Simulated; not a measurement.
# Work function of Si/Rh(100)

A slab of Si/Rh(100) between vacuum on both sides (r²SCAN, 6 × 6 k-points in the plane). The curve is the electrostatic potential energy of an electron, averaged over planes parallel to the surface; zero is the Fermi level.

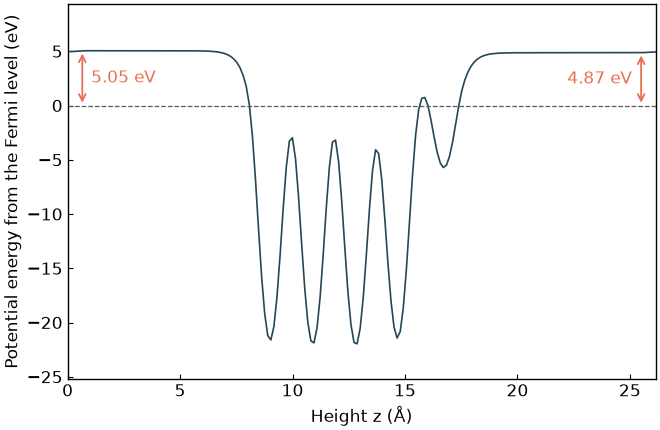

Away from the slab the potential is flat, and its height above the Fermi level is the work function: 4.87 eV on the upper face and 5.05 eV on the lower one. The difference of 0.18 eV is the step that the slab's dipole makes between its two sides. There is one Si atom to 14.4 Å² of surface. Si sits on the upper face alone, on top of metal atoms; whether it would rather sit elsewhere isn't told here. The lower face is bare. Near the atoms the curve depends on how their cores are smoothed; only its flat parts count here. With so few layers the work function can still change by about a tenth of an eV as the slab grows.

Unless a measurement is named, the values are calculated.

Measured cost: 9.7 min on 4 threads of Arm Neoverse V1, shared host (relaxation of atoms and DOS, r2SCAN, SiRh8, 18 atoms, k-mesh 6×6×1, cutoff 500 eV).
